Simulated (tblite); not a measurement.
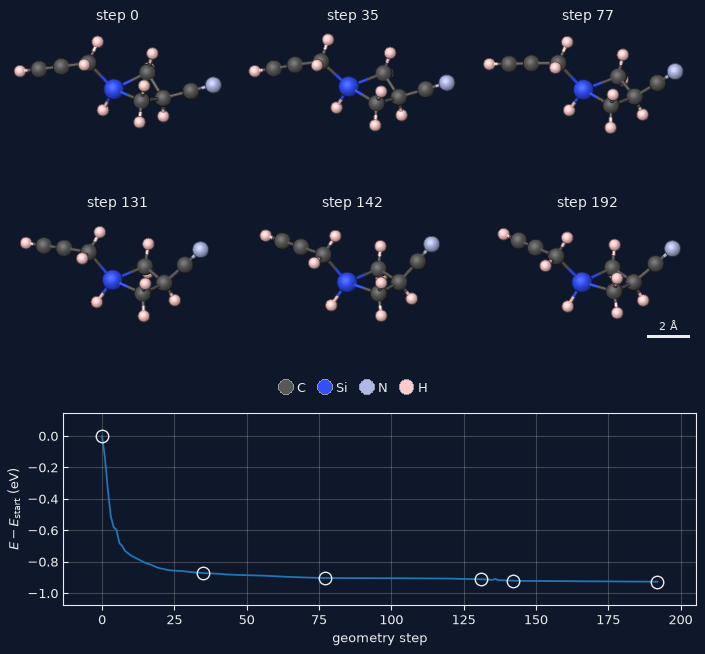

Frames of a relaxation of C$_{7}$H$_{9}$NSi, marked on the history of the run. A ball-and-stick model, seen from a free direction.

The calculation used GFN2-xTB geometry optimisation, gas phase (tblite 0.8.0). 

> Describe the path.

The atom that moves furthest after the best rigid fit is an H atom (1.37 Å). Largest moves by element: H 1.37 Å, N 1.23 Å, C 0.90 Å, Si 0.34 Å. Near-neighbour distances that change, for instance: C–Si 1.829 → 1.915 Å, C–Si 1.855 → 1.906 Å, C–H 1.134 → 1.089 Å, C–C 1.517 → 1.549 Å. Bond angles that change, for instance: C–C–C 88.3° → 100.3°, C–Si–C 111.1° → 117.8°, Si–C–H 112.1° → 118.8°. Among other motions, torsion angles change about C–Si by about 45°, C–C by about 25°, C–Si by about 25°. Over 192 geometry steps the energy falls by 0.926 eV. Cost: 3.9 s on 1 thread of Intel(R) Xeon(R) Processor @ 2.70GHz, with other jobs on the host. From step 0 to 35: an H atom moves most (0.49 Å), energy −0.871 eV. From step 35 to 77: the N atom moves most (0.69 Å), energy −0.031 eV. From step 77 to 131: an H atom moves most (0.61 Å), energy −0.008 eV. From step 131 to 142: an H atom moves most (0.44 Å), energy −0.009 eV. From step 142 to 192: the N atom moves most (0.39 Å), energy −0.006 eV.
